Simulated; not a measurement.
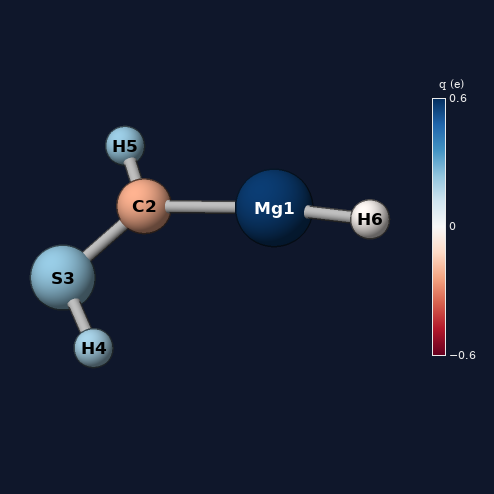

Atoms are coloured by their Mulliken charges. The species has charge +1 and is a spin singlet. Computed geometry: PBE0-D4/def2-TZVP optimisation. No frequency run is at hand to confirm it as a minimum. Level of theory: RKS PBE0-D4/def2-TZVP.

List the Mulliken charges.

| atom | value (e) |
| --- | --- |
| Mg1 | 0.57 |
| C2 | −0.22 |
| S3 | 0.24 |
| H4 | 0.21 |
| H5 | 0.23 |
| H6 | −0.02 |

Mulliken values depend strongly on the basis set and can even reverse the polarity of a bond.

The PBE0-D4/def2-TZVP run behind this (6 atoms in its input) took 17 s of wall time on 2 threads of Arm Neoverse V1. The host was shared, so the time is rough. The program was a development build.
